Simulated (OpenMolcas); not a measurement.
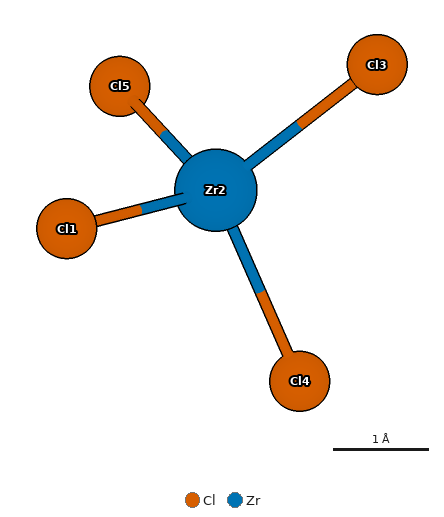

*The structure as given in the input (ball-and-stick view, seen at a tilt; atoms are numbered from 1 in the order of the input). Sticks mark near contacts.*

# ZrCl4: excited-state calculation (part 1 of 3)

- system: ZrCl4, SMILES Cl[Zr](Cl)(Cl)Cl
- method: NEVPT2/ANO-R1, sfX2C (OpenMolcas 26.06)

The geometry comes from this level: PBE0-D4/def2-TZVP.

**The input**
```
&GATEWAY
 Coord = struct.xyz
 Basis = ANO-R1
 Group = NoSym
 RICD

&SEWARD

&RASSCF
 FileOrb = $CurrDir/step2.RasOrb
 Spin = 1
 Nactel = 6 0 0
 Inactive = 51
 Ras2 = 8
 CIRoot = 2 2 1
 OrbListing = NoCore
 OrbAppear = Compact

&CASPT2
 SC-NEVPT2
 Multistate = all
```

**File struct.xyz**
```
5

Cl    -0.109970    -0.230800     2.301810
Zr     0.000020     0.000000    -0.000020
Cl     1.545400    -1.499220    -0.853260
Cl    -2.081750    -0.430080    -0.919260
Cl     0.646280     2.160110    -0.529270
```

Hardware: 1 thread of AMD EPYC (Zen 3), 128 GiB of memory available, shared host.

Run as:
```bash
export MOLCAS_MEM=1860
pymolcas step5.input > step5.log
```

**Output**
```
--- Start Module: gateway ---

                                              &GATEWAY

                       available to each process: 1.9 GB of memory, 1 thread

++    Symmetry information:
      ---------------------

                    Character Table for C1

                             E
                    a        1  x, y, xy, Rz, z, xz, Ry, yz, Rx, I
--

++    Basis set information:
      ----------------------

      Basis set label: CL.ANO-R...4S3P1D.

      Electronic valence basis set:
      ------------------
      Associated Effective Charge  17.000000 au
      Associated Actual Charge     17.000000 au
      Nuclear Model: Finite nucleus - Gaussian distribution
        Gaussian exponent, Xi/bohr**(-2):  3.84638E+08

      Shell  nPrim  nBasis  Cartesian Spherical Contaminant
         s      17       4        X
         p      11       3        X
         d       7       1                 X

      Basis set label: ZR.ANO-R...6S4P3D1F.

      Electronic valence basis set:
      ------------------
      Associated Effective Charge  40.000000 au
      Associated Actual Charge     40.000000 au
      Nuclear Model: Finite nucleus - Gaussian distribution
        Gaussian exponent, Xi/bohr**(-2):  2.25444E+08

      Shell  nPrim  nBasis  Cartesian Spherical Contaminant
         s      23       6        X
         p      15       4        X
         d      12       3                 X
         f       6       1                 X

      Basis set label: CL.ANO-R...4S3P1D.

      Electronic valence basis set:
      ------------------
      Associated Effective Charge  17.000000 au
      Associated Actual Charge     17.000000 au
      Nuclear Model: Finite nucleus - Gaussian distribution
        Gaussian exponent, Xi/bohr**(-2):  3.84638E+08

      Shell  nPrim  nBasis  Cartesian Spherical Contaminant
         s      17       4        X
         p      11       3        X
         d       7       1                 X
--

++    Molecular structure info:
      -------------------------

                    ************************************************
                    **** Cartesian Coordinates / bohr, angstrom ****
                    ************************************************

     Center  Label                x              y              z                     x              y              z
        1      CL1             -0.207813      -0.436149       4.349790             -0.109970      -0.230800       2.301810
        2      ZR2              0.000038       0.000000      -0.000038              0.000020       0.000000      -0.000020
        3      CL3              2.920383      -2.833115      -1.612428              1.545400      -1.499220      -0.853260
        4      CL4             -3.933937      -0.812733      -1.737150             -2.081750      -0.430080      -0.919260
        5      CL5              1.221292       4.082016      -1.000175              0.646280       2.160110      -0.529270

                    ***************************************
                    *    InterNuclear Distances / bohr    *
                    ***************************************

               1 CL1           2 ZR2           3 CL3           4 CL4           5 CL5
    1 CL1      0.000000
    2 ZR2      4.376578        0.000000
    3 CL3      7.146965        4.376615        0.000000
    4 CL4      7.146794        4.376557        7.146972        0.000000
    5 CL5      7.146908        4.376596        7.147084        7.146894        0.000000

                    *******************************************
                    *    InterNuclear Distances / angstrom    *
                    *******************************************

               1 CL1           2 ZR2           3 CL3           4 CL4           5 CL5
    1 CL1      0.000000
    2 ZR2      2.315985        0.000000
    3 CL3      3.782011        2.316005        0.000000
    4 CL4      3.781920        2.315974        3.782014        0.000000
    5 CL5      3.781981        2.315995        3.782074        3.781974        0.000000
--

            Nuclear Potential Energy            864.11036261 au

--- Stop Module: gateway /rc=_RC_ALL_IS_WELL_ ---
--- Module gateway spent 5 seconds ---

--- Start Module: seward ---

                                              &SEWARD

                       available to each process: 1.9 GB of memory, 1 thread

               SEWARD will generate:
                  Multipole Moment integrals up to order  2
                  Kinetic Energy integrals
                  Nuclear Attraction integrals (finite nuclei - Gaussian type)
                  One-Electron Hamiltonian integrals
                  Velocity integrals
                  Relativistic X2C integrals
                  Orbital angular momentum around (  0.0000   0.0000  -0.0000 )
                  Velocity quadrupole around (  0.0000   0.0000  -0.0000 )
                  Atomic mean-field integrals
                  RI decomposed two-electron repulsion integrals stored Cholesky style
                   - acCD auxiliary basis
                   - CD Threshold:   1.00E-04

                   Integrals are discarded if absolute value <: 1.00E-14
                   Integral cutoff threshold is set to       <: 1.00E-16

            Nuclear Potential Energy            864.11036261 au

      Basis set specifications :
      Symmetry species         a
      Basis functions          112

--- Stop Module: seward /rc=_RC_ALL_IS_WELL_ ---
--- Module seward spent 7 seconds ---

--- Start Module: rasscf ---

                                              &RASSCF

                       available to each process: 1.9 GB of memory, 1 thread

      Header of the ONEINT file:
      --------------------------

      OrdInt status: non-squared

      Cartesian coordinates in angstrom:
      -----------------------------------------------------
      No.  Label        X            Y            Z
      -----------------------------------------------------
       1   CL1       -0.10997000  -0.23080000   2.30181000
       2   ZR2        0.00002000   0.00000000  -0.00002000
       3   CL3        1.54540000  -1.49922000  -0.85326000
       4   CL4       -2.08175000  -0.43008000  -0.91926000
       5   CL5        0.64628000   2.16011000  -0.52927000
      -----------------------------------------------------
      Nuclear repulsion energy =  864.11036261

++    Wave function specifications:
      -----------------------------

      Number of closed shell electrons         102
      Number of electrons in active shells       6
      Max number of holes in RAS1 space          0
      Max nr of electrons in RAS3 space          0
      Number of inactive orbitals               51
      Number of active orbitals                  8
      Number of secondary orbitals              53
      Spin quantum number                      0.0
      State symmetry                             1
--

++    Orbital specifications:
      -----------------------

      Symmetry species                           1
                                                 a
      Frozen orbitals                            0
      Inactive orbitals                         51
      Active orbitals                            8
      RAS1 orbitals                              0
      RAS2 orbitals                              8
      RAS3 orbitals                              0
      Secondary orbitals                        53
      Deleted orbitals                           0
      Number of basis functions                112
--

++    CI expansion specifications:
      ----------------------------

      Number of CSFs                          1176
      Number of spin combinations             1596
      Number of determinants                  3136
      Number of root(s) required                 2
      Root chosen for geometry opt.              2
      CI roots used                              1     2
      weights                                0.500 0.500
      highest root included in the CI            2
      max. size of the explicit Hamiltonian    200
--

++    Optimization specifications:
      ----------------------------

      RASSCF algorithm: LK RI/DF
      Maximum number of macro iterations       200
      Maximum number of SX iterations          100
      Threshold for RASSCF energy            1.000E-08
      Threshold for max MO rotation          1.000E-01
      Threshold for max BLB element          1.000E-04
      Level shift parameter                  5.000E-01
      Make Quasi-Newton update
--

      The MO-coefficients are taken from the file:
      step2.RasOrb
      Title: RASSCF average (pseudo-natural) orbitals

      Total molecular charge    0.00

      ************************************************************************************************************************
      *                                            Wave function control section                                             *
      ************************************************************************************************************************

                                         RASSCF iterations: Energy and convergence statistics
                                         ----------------------------------------------------

          iter iter root      energy       change     param      element    value   shift minimum  type update hh:mm:ss
 Nr of preliminary CI iterations:   4
      Total energies have been shifted. Add                -5000.00 au
        1   1    5    0  -440.31363306    0.00E+00   8.67E-05   19  55 1 -7.42E-05   0.24   0.00    SX    NO    0:00:01
        2   1    4    0  -440.31363308   -1.78E-08* -3.36E-05   55  65 1  8.09E-06   0.24   0.00    SX    NO    0:00:00
        3   1    4    0  -440.31363308   -2.86E-09  -2.19E-05   55  65 1  6.86E-06   0.24   0.00    SX    NO    0:00:00
        4   5    5    0  -440.31363345   -3.68E-07*  5.96E-05   19  55 1  6.26E-05   0.24   0.00    SX    NO    0:00:00
        5   1    5    0  -440.31363346   -7.95E-09   6.12E-05   39  68 1 -1.59E-05   0.24   1.27    QN   YES    0:00:00
      Convergence after  5 iterations
        6   3    5    0  -440.31363346   -3.77E-09   6.12E-05   19  55 1 -1.81E-05   0.24   1.27    QN   YES    0:00:00

      ************************************************************************************************************************
                                                      Wave function printout:
                       occupation of active orbitals, and spin coupling of open shells (u,d: Spin up or down)
      ************************************************************************************************************************

      Note: transformation to natural orbitals
      has been made, which may change the order of the CSFs.

      printout of CI-coefficients larger than  0.05 for root  1
      energy=   -5440.428109
      conf/sym  11111111     Coeff  Weight
             1  22200000   0.97464 0.94993
             2  22ud0000   0.07575 0.00574
           295  2uu00d0d  -0.05235 0.00274

      printout of CI-coefficients larger than  0.05 for root  2
      energy=   -5440.199158
      conf/sym  11111111     Coeff  Weight
             4  u22d0000  -0.97564 0.95188
             7  u2d20000   0.10528 0.01108

      Natural orbitals and occupation numbers for root  1
      sym 1:   1.975690   1.973007   1.966008   0.003905   0.021333   0.023186   0.017036   0.019835

      Natural orbitals and occupation numbers for root  2
      sym 1:   0.995457   1.975657   1.967143   1.000009   0.014292   0.015890   0.013262   0.018289

      ************************************************************************************************************************
      *                                                    Final results                                                     *
      ************************************************************************************************************************

++    Final optimization conditions:
      ------------------------------

      Average CI energy                           -5440.31363346
      RASSCF energy for state  2                  -5440.19915774
      Super-CI energy                                -0.00000000
      RASSCF energy change                            0.00000000
      Max change in MO coefficients               6.061E-05
      Max non-diagonal density matrix element     6.120E-05
      Maximum BLB matrix element                 -1.813E-05
      (orbital pair  19,  55 in symmetry   1)
      Norm of electronic gradient            1.919E-01
--

      Final state energy(ies):
      ------------------------

::    RASSCF root number  1 Total energy:  -5440.42810918
::    RASSCF root number  2 Total energy:  -5440.19915774

++    Molecular orbitals:
      -------------------

      Pseudonatural active orbitals and approximate occupation numbers

      MOLECULAR ORBITALS FOR SYMMETRY SPECIES 1: a

      INDEX  ENERGY  OCCUPATION COEFFICIENTS ...
          1 -665.1574    2.0000
                19 ZR2    1s     ( 0.9998)
          2 -105.2904    2.0000
                 1 CL1    1s     ( 0.9987)
          3 -105.1969    2.0000
                59 CL3    1s     ( 0.9987)
          4 -105.1969    2.0000
                77 CL4    1s     ( 0.9987)
          5 -105.1888    2.0000
                95 CL5    1s     ( 0.9987)
          6  -94.8821    2.0000
                20 ZR2    2s     ( 0.9991)
          7  -84.4153    2.0000
                25 ZR2    2px    (-0.9589)  29 ZR2    2py    ( 0.2833)
          8  -84.4145    2.0000
                25 ZR2    2px    ( 0.2209)  29 ZR2    2py    ( 0.7053)  33 ZR2    2pz    (-0.6737)
          9  -84.4138    2.0000
                25 ZR2    2px    ( 0.1783)  29 ZR2    2py    ( 0.6499)  33 ZR2    2pz    ( 0.7388)
         10  -16.7723    2.0000
                21 ZR2    3s     ( 0.9993)
         11  -13.2609    2.0000
                26 ZR2    3px    (-0.9589)  30 ZR2    3py    ( 0.2833)
         12  -13.2580    2.0000
                26 ZR2    3px    (-0.2048)  30 ZR2    3py    (-0.6468)  34 ZR2    3pz    ( 0.7347)
         13  -13.2553    2.0000
                26 ZR2    3px    ( 0.1966)  30 ZR2    3py    ( 0.7081)  34 ZR2    3pz    ( 0.6782)
         14  -10.7075    2.0000
                 2 CL1    2s     ( 0.9984)
         15  -10.6140    2.0000
                60 CL3    2s     ( 0.9953)
         16  -10.6140    2.0000
                78 CL4    2s     ( 0.9953)
         17  -10.6057    2.0000
                96 CL5    2s     ( 0.9987)
         18   -8.1084    2.0000
                 5 CL1    2px    (-0.9589)   8 CL1    2py    ( 0.2831)
         19   -8.1020    2.0000
                 5 CL1    2px    ( 0.2417)   8 CL1    2py    ( 0.7832)  11 CL1    2pz    (-0.5724)
         20   -8.1001    2.0000
                 5 CL1    2px    ( 0.1483)   8 CL1    2py    ( 0.5531)  11 CL1    2pz    ( 0.8194)
         21   -8.0147    2.0000
                63 CL3    2px    (-0.6513)  66 CL3    2py    ( 0.6540)  69 CL3    2pz    ( 0.3843)
         22   -8.0147    2.0000
                81 CL4    2px    ( 0.8886)  84 CL4    2py    ( 0.2001)  87 CL4    2pz    ( 0.4124)
         23   -8.0128    2.0000
                66 CL3    2py    (-0.5362)  69 CL3    2pz    ( 0.8431)
         24   -8.0128    2.0000
                81 CL4    2px    (-0.2843)  84 CL4    2py    (-0.4652)  87 CL4    2pz    ( 0.8383)
         25   -8.0128    2.0000
                63 CL3    2px    ( 0.7575)  66 CL3    2py    ( 0.5335)  69 CL3    2pz    ( 0.3760)
         26   -8.0128    2.0000
                81 CL4    2px    (-0.3596)  84 CL4    2py    ( 0.8622)  87 CL4    2pz    ( 0.3565)
         27   -8.0065    2.0000
```

The OpenMolcas run behind this (5 atoms in its input) took 28 s of wall time on one thread of AMD EPYC 7R43 (Zen 3). The machine was shared with other jobs, which can slow a run.
